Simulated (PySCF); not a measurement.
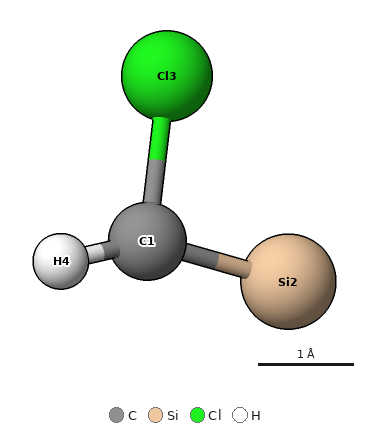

**Figure 1.** The structure (ball-and-stick view, seen at a tilt; atoms are numbered from 1 in the order of the input). Bond lengths as drawn: C–Cl 1.81 Å, C–H 1.08 Å and C–Si 1.71 Å.

Run report: CHClSi, single-point calculation

System: CHClSi.
Method: RHF-CCSD(T), frozen core/def2-TZVPP, density fitting (PySCF 2.14.0).

The geometry comes from this level: PBE0-D4/def2-TZVP.

### The input
```python
import json, numpy as np
from pyscf import gto, scf, dft, mp, cc
EV, BOHR = 27.211386245988, 0.529177210903
mol = gto.M(atom="""
C 0.307420 -1.064233 -0.107247
Si -1.036455 -1.740248 0.701532
Cl -0.079275 -1.957724 -1.628896
H 1.184278 -0.439609 -0.174915
""", basis="def2-tzvpp", charge=0, spin=0, max_memory=4335, verbose=0)
def mean_field(mol, dm=None):
    mf = scf.RHF(mol).density_fit()
    mf.conv_tol = 1e-9
    mf.kernel(dm0=dm)
    if not mf.converged: mf = mf.newton().run(mf.mo_coeff, mf.mo_occ)
    assert mf.converged
    return mf
def d4(mol):
    return 0.0, np.zeros((4, 3))
def energy_and_gradient(mol, dm=None):
    mf = mean_field(mol, dm); e, g = d4(mol)
    return mf, (mf.e_tot + e) * EV, (mf.nuc_grad_method().kernel()[:4] + g) * EV / BOHR
out = {}
mf = mean_field(mol); frozen = 11
print(f"Hartree-Fock energy {mf.e_tot * EV:.6f} eV")
m2 = mp.MP2(mf, frozen=frozen or None).run()
out.update(reference=mf.e_tot * EV, same_spin=m2.e_corr_ss * EV, opposite_spin=m2.e_corr_os * EV, energy=m2.e_tot * EV, converged=True, frozen=frozen)
print(f"MP2 correlation {m2.e_corr * EV:.6f} eV")
c = cc.CCSD(mf, frozen=frozen or None); c.conv_tol = 1e-7; c.max_cycle = 80; eris = c.ao2mo(); c.kernel(eris=eris); t = c.ccsd_t(eris=eris)
t1 = c.t1 if isinstance(c.t1, tuple) else (c.t1, c.t1); t2 = c.t2 if isinstance(c.t2, tuple) else (c.t2,)
T1 = np.sqrt(sum((a**2).sum() for a in t1) / 2 / (mol.nelectron - 2 * frozen))
print(f"CCSD correlation {c.e_corr * EV:.6f} eV, (T) {t * EV:.6f} eV, T1 diagnostic {T1:.4f}")
out.update(ccsd=c.e_corr * EV, triples=t * EV, t1=T1, largest_double=max(abs(a).max() for a in t2 if a.size), energy=(c.e_tot + t) * EV, converged=bool(c.converged))
out['triplet_stable'] = bool(mf.stability(internal=False, external=True, return_status=True)[3])
out['s2'] = mf.spin_square()[0]; out['nelec'] = mol.nelec
print(f"Total energy {out['energy']:.6f} eV, <S^2> {out['s2']:.4f}")
json.dump(out, open("out.json", "w"), default=float)
```

Machine: 2 threads of Arm Neoverse V1, 23 GiB of memory available, shared host.

Launched with:
```bash
OMP_NUM_THREADS=2 python run.py
```

### Log
```
Hartree-Fock energy -21410.293259 eV
MP2 correlation -12.210704 eV
CCSD correlation -13.078704 eV, (T) -0.710676 eV, T1 diagnostic 0.0161
Total energy -21424.082639 eV, <S^2> 0.0000
```

### Key numbers

```csv
quantity,value
outcome,converged
total energy,−21424.0826 eV
mean-field energy,−21410.2933 eV
CCSD correlation,−13.0787 eV
(T) correction,−0.7107 eV
T1 diagnostic,0.016
wall time,70 s (CPU time 2.2 min)
peak memory,0.56 GiB
```
